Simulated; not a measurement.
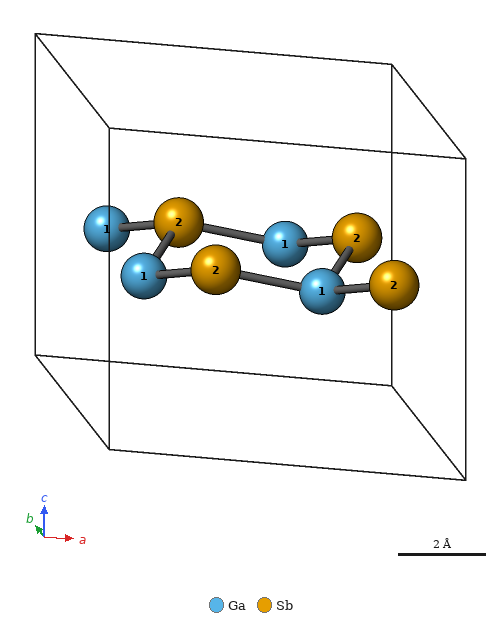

**Figure 1.** The structure as given in the input (ball-and-stick view of the 2 × 2 repeat of the cell, with the vacuum cut short, seen slightly off an axis; atoms are numbered from 1 in the order of the input). Near neighbours in the crystal (not all of them lie inside the picture): Ga has 3 Sb at 2.58 Å; Sb has 3 Ga at 2.58 Å.

Single-point calculation of GaSb

The run: single-point calculation of GaSb (slab, 2 atoms in the cell). Method and program: DFT, PBE, plane waves, PAW, no spin polarisation.

The geometry comes from this level: r2SCAN. It belongs to a series of runs on one base structure; here: drawn settings. Figures and captions count atoms from 1; the log counts them from 0 in places.

### Input file
```yaml
crystal:
  lattice:
    - [4.3260953478, 0.0, 0.0]
    - [-2.1630476739, 3.7465084704, 0.0]
    - [0.0, 0.0, 24.6]
  atoms:
    - { symbol: Ga, position: [0.3333333333, 0.6666666667, 0.3202174085] }
    - { symbol: Sb, position: [0.6666666667, 0.3333333333, 0.3464492582] }
  periodic: [true, true, false]
kpoints:
  mp_grid: { grid: [6, 6, 1] }
hamiltonian:
  xc: pbe
scf:
  occupations: { method: fixed }
output:
  optics:
    e_range: [2, 6]
    de: 0.05
    sigma: 0.03
    scissors: 1.0
    scheme: gaussian
    bands: auto
    kdotp_interpolation: "off"
  write_density: true
  write_potential: true
  elf: true
  volumetric_format: npy
```

Hardware: 4 threads of AMD EPYC (Zen 3), 16 GiB of memory available, shared host.

Command:
```bash
dft run input.yaml --threads 4 --pin off --max-ram 5529MiB --backend cpu --events-out ev --progress --plain --runs-dir out
```

### Log
```
Engine: dft, x86_64-unknown-linux-gnu
Pseudopotentials: kind: paw
Pseudopotential: Ga, paw, valence charge 13, recommended cutoff 420 eV (normal), Ga.paw
Pseudopotential: Sb, paw, valence charge 15, recommended cutoff 420 eV (normal), Sb.paw
Functional definition: PBE
  parameter kappa = 0.804
  parameter beta = 0.06672455060314922
  exchange = pbe_x(kappa = kappa, mu = beta*pi^2/3)
  correlation = pbe_c(beta = beta)
Crystal: 2 atoms, lattice volume = 398.711 Å³
Basis set: ecut = 420 eV, 7781 PW (Γ)
Bands: 18, of which v1, the nominal top of the filled ones, is band 14 counted from 1 (13 counted from 0)
Symmetry: 6 space group operations
Space group: P3m1 (ITA 156), of the structure as read, at distance tolerance 7.4e-5 Å
k-points: 7 of 36 (time reversal used)
Non-local potential: Ga, projectors of the file, l = 0: 2, l = 1: 2, l = 2: 3, l = 3: 1
Non-local potential: Sb, projectors of the file, l = 0: 2, l = 1: 2, l = 2: 2, l = 3: 2
PAW form: soft (Blöchl's): semilocal exchange-correlation on the pseudo side does not see the compensation charge
PAW one-centre angular grid: Ga, 590 points (default); XC on 64 Gauss nodes
PAW one-centre angular grid: Sb, 590 points (default); XC on 64 Gauss nodes
Initial density: superposition of atomic densities (neutral atoms: chi_scale 0, normalization atom), corrected by the library's trained network
Initial wavefunctions: pseudopotential atomic-orbital guess
Functional: x = pbe(κ = 0.804, μ = 0.2195149727645171), c = pbe(β = 0.06672455060314922)
SCF iter   1: F=—  HF=-10267.040206 eV  |F-HF|=—  |Δ(HF+E_count)|=         —  Δρ=9.61e-4  dr2=1.32e-2  ethr=1.77e-3  ⟨swp⟩=6.7  Hψ=608  notcnv=0  defer=14
preconditioner: auto → Resta (q_TF=auto, 1.752 Å⁻¹)  ε∞=1.3  [insulator: Δε(μ)=0.927 eV  Ē_g=13.797 eV  n_scr=30 (ndim 8)  ℏωp=7.9 eV  f_vac=0.795  ε∞_Penn≈1.3  vacuum switching on, ρ_ref=1.4e-2 e/Å³]
SCF iter   2: F=—  HF=-10267.040392 eV  |F-HF|=—  |Δ(HF+E_count)|=   1.86e-4  Δρ=7.03e-4  dr2=1.14e-2  ethr=4.73e-5  ⟨swp⟩=5.0  Hψ=390  notcnv=0  defer=14
SCF iter   3: F=—  HF=-10267.038788 eV  |F-HF|=—  |Δ(HF+E_count)|=   1.60e-3  Δρ=3.27e-4  dr2=7.14e-4  ethr=4.07e-5  ⟨swp⟩=3.0  Hψ=168  notcnv=0  defer=14
SCF iter   4: F=—  HF=-10267.039796 eV  |F-HF|=—  |Δ(HF+E_count)|=   1.01e-3  Δρ=1.22e-4  dr2=6.89e-5  ethr=2.55e-6  ⟨swp⟩=3.1  Hψ=253  notcnv=0  defer=14
SCF iter   5: F=—  HF=-10267.039855 eV  |F-HF|=—  |Δ(HF+E_count)|=   5.89e-5  Δρ=3.28e-5  dr2=4.36e-6  ethr=2.46e-7  ⟨swp⟩=3.0  Hψ=271  notcnv=0  defer=14
SCF iter   6: F=—  HF=-10267.039866 eV  |F-HF|=—  |Δ(HF+E_count)|=   1.08e-5  Δρ=1.46e-5  dr2=6.98e-7  ethr=1.56e-8  ⟨swp⟩=3.6  Hψ=319  notcnv=0  defer=14
SCF iter   7: F=—  HF=-10267.039891 eV  |F-HF|=—  |Δ(HF+E_count)|=   2.57e-5  Δρ=4.01e-6  dr2=4.64e-8  ethr=2.49e-9  ⟨swp⟩=2.4  Hψ=227  notcnv=0  defer=14
SCF iter   8: F=—  HF=-10267.039892 eV  |F-HF|=—  |Δ(HF+E_count)|=   4.20e-7  Δρ=8.83e-7  dr2=2.96e-9  ethr=1.66e-10  ⟨swp⟩=3.7  Hψ=264  notcnv=0  defer=14
SCF iter   9: F=—  HF=-10267.039892 eV  |F-HF|=—  |Δ(HF+E_count)|=   1.26e-8  Δρ=3.09e-7  dr2=3.70e-10  ethr=1.06e-11  ⟨swp⟩=3.1  Hψ=262  notcnv=0  defer=13
SCF iter  10: F=—  HF=-10267.039892 eV  |F-HF|=—  |Δ(HF+E_count)|=   1.67e-9  Δρ=6.44e-8  dr2=1.56e-11  ethr=1.32e-12  ⟨swp⟩=3.1  Hψ=245  notcnv=0  defer=13
SCF iter  11: F=-10267.039892 eV  HF=-10267.039892 eV  |F-HF|=7.28e-12  |Δ(HF+E_count)|=  3.46e-11  Δρ=1.23e-8  dr2=1.11e-12  ethr=1.00e-12  ⟨swp⟩=13.3  Hψ=675  notcnv=0
SCF 1 converged in 11 iterations: F = -10267.039892 eV  dr2 = 1.11e-12
  greatest PAW one-centre occupation: 0.995 electrons in one spin orbital (limit 2), on the Sb atom at site 1 (counted from 0), in its partial waves of l = 2
```

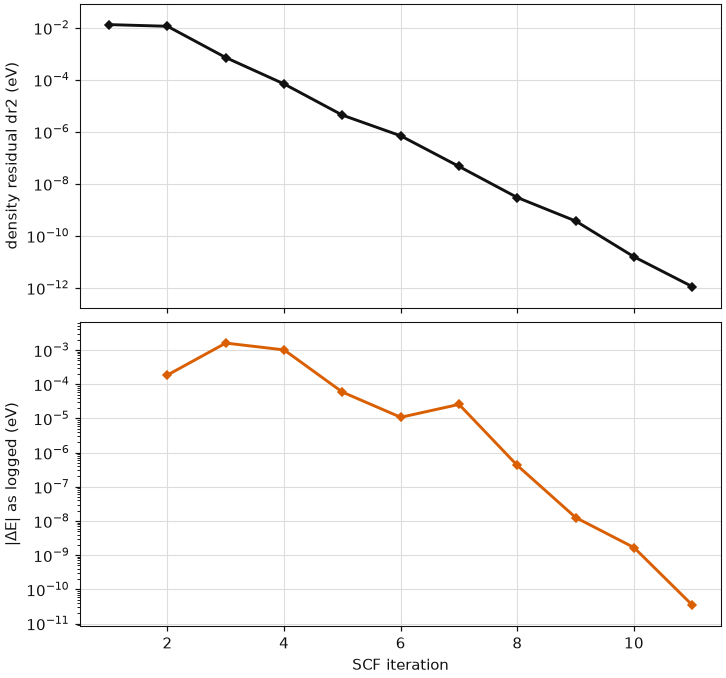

**Figure 2.** Convergence of the self-consistent field: density residual dr2 and size of the energy change against the SCF iteration. The residual falls at every step.

```
NSCF: frozen V_eff on 7 k-points
NSCF: frozen V_eff on 1 k-points
NSCF: frozen V_eff on 1 k-points
NSCF: frozen V_eff on 1 k-points
WARN: The output density's exchange-correlation potential varies sharply where the density is thin. Do not read a vacuum level from v_tot or v_xc, or from such a field of the output density. On a cell that repeats whose density bears no net charge and no dipole along the vacuum's axis use v_es (v_loc + v_h of the components); under efield.dipole_correction with no amplitude use v_es + v_field, which holds any external_charges[].barrier, or the levels of the report's work_function block, which leave it out; under a non-zero efield.amplitude the vacuum is tilted and has no level; on a cell that repeats and bears such a dipole with no correction it is tilted too, and efield.dipole_correction with no amplitude gives each side of its ramp a level where efield: is served; in a cell that repeats whose density bears a net charge (total_charge, or a fill off its count) it is curved and has none; of a slab under crystal.periodic whose density bears no net charge use v_es, which has a level on each side, short of where the two are joined; of another it falls or rises all the way out and has none; of a slab beside external_charges read slab_vacuum_level instead, which it has where they leave it neutral. The grid or the basis barely resolves most such structure, and the values can differ between equally converged runs; as a rule a tighter scf.convergence.dr2_threshold does not remove it. Where the density itself ripples (under the LDA too) a higher basis.ecutwfc lessens it. The files hold the spikes' plane waves up to the density's cutoff. Files: v_tot_of_output_density and the like, and their columns of v_z.tsv (output.write_potential); v_xc_of_output_density and the like, and their columns of v_comp_z.tsv (output.write_potential_components). Measured: with its Gaussian average of σ = 0.25 Å subtracted twice, the exchange-correlation potential is over 0.1 eV at 1137 of the grid points where the equally averaged density (valence and model cores) is under 1e-3 e/Å³, and 1.40 eV at the most among them, at an averaged density of 3.6e-4 e/Å³. The input density's (outcome.potential() and, of a run that writes arrays, v_tot and v_xc) is over 0.1 eV, so measured, at 1137 points of its own thin density, 1.40 eV at the most. See output.write_potential in the manual, Limitations
WARN: output.optics: on 1 of the rows wanted, those up to 23.207 eV, the energy-loss function is not bounded in the bands left out, and is left empty along some axis. In full: what the bands over the 144 summed would add to eps1, eps2 and the energy-loss function is held between a lower and an upper bound (10 Lanczos steps). eps1, eps2 and their loss function (loss_summed_bands) are given on every row as the summed bands alone make them. Along an axis, on a row where the two bounds hold the loss function to about 1 % of the greater of itself and 0.5 % of |1/eps|, its cell (loss_completed) is given, with the completed eps1 and eps2 that it is formed of (a cell that is left empty reads nan in the table and null in the record). The two bounds hold it so along every axis on 80 of the 81 rows up to 6.000 eV; on the other 1, the lowest at 2.550 eV, those cells are left empty along some axis; the steps ended with no row wanted left that a further step could bound, as where the summed bands' own error is too great, or, of a sum inside the cells of its k-points, where these part, or are assumed to part, too far in what the bands left out add (a denser output.optics.nscf_kmesh narrows that). The run works to bound the rows up to 23.207 eV and no higher ones: a peak of the loss function over that energy may be left empty with no warning. To have the run work for it, set output.optics.bands.spectra_wanted_up_to to a higher energy. perfect_screening_sum, loss_f_sum_n_eff and, beside carriers, perfect_screening_limit are those of loss_summed_bands: over the bounded function the two sums would run over rows that are not all bounded, and lack what the bands left out lay past the top of the energy grid. Bounded is said of the bands left out alone, which are those that the basis at basis.ecutwfc holds: it says nothing of that cutoff, of the k-point mesh, of what the sum inside its cells errs by (eps2_relative_error), of the factors of all_electron_strengths, nor of how far the SCF is converged
SCF converged after 11 iterations
Free energy (F): -10267.039892 eV
Harris-Foulkes:  -10267.039892 eV  (|F-HF|=7.28e-12)
Internal energy: -10267.039892 eV  (E = F + TS)
E sigma→0 (E₀):  -10267.039892 eV
Fermi energy:    -4.925489 eV
--- Per-component energies (eV) ---
  E_band       = -595.643832
  E_kinetic    = 321.614442
  E_local      = -27628.041649  (includes V_loc(G=0)·N_el)
  E_nonlocal   = 785.978753
  E_hartree    = 13490.691986
  E_xc         = -206.490492
  E_vxc        = -152.621922  (∫ρ·V_xc dr)
  E_paw        = -6563.088959  (= ΣΔE_a)
  E_vpaw       = -903.957263  (= ΣTr[D̂ρ^β])
  E_aug_tail   = -0.000116  (compensation charges beyond the density's cutoff)
  E_ewald      = 9532.296142
  E_smearing   = -0.000000  (= −TS)
  E_closure    = -0.000000  (closes the sum)
  Σ components = -10267.039892   (vs F -10267.039892, Δ=0.00e0)
--- Band table (eV; the first three rows and the last of 7) ---
  k-point 0: bands = ["-32.9791", "-32.9791", "-32.9273", "-32.9245", "-32.9245", "-19.5260", "-19.4661", "-19.4661", "-19.4110", "-19.4110", "-14.9730", "-7.3644", "-4.9806", "-4.9806", "-4.0091", "-1.8630", "-0.6853", "-0.6853"]
  k-point 1: bands = ["-32.9794", "-32.9780", "-32.9265", "-32.9249", "-32.9246", "-19.5208", "-19.4703", "-19.4659", "-19.4132", "-19.4062", "-14.7225", "-7.8386", "-6.3365", "-5.4375", "-2.6777", "-1.7590 (-1.7589°)", "-0.5516", "0.0483"]
  k-point 2: bands = ["-32.9800", "-32.9758", "-32.9257", "-32.9249", "-32.9246", "-19.5105", "-19.4786", "-19.4659", "-19.4179", "-19.3962", "-14.0412", "-9.6987", "-6.0936", "-5.9887", "-3.0771", "-2.1621", "0.0280", "0.9054"]
  k-point 6: bands = ["-32.9777", "-32.9768", "-32.9255", "-32.9252", "-32.9239", "-19.4929", "-19.4913", "-19.4683", "-19.4217", "-19.3894", "-13.1564", "-10.9070", "-7.8504", "-4.9255", "-3.5785", "-0.1161", "1.0181", "1.5804"]
  ° read free of the cell's end (the report's vacuum.weakly_bound_levels)
```

### Key numbers

| quantity | value |
| --- | --- |
| outcome | converged |
| electrons treated | 28 |
| free energy | −10267.0399 eV |
| Fermi energy | −4.925 eV |
| gap on the k-point mesh | 0.92 eV |
| wall time | 16 s (CPU time 61 s) |
| peak memory | 1.5 GiB |

### Notes

Settings chosen away from the usual ones: drawn settings. Notes on the run: the exchange-correlation potential is rough where the density is thin.
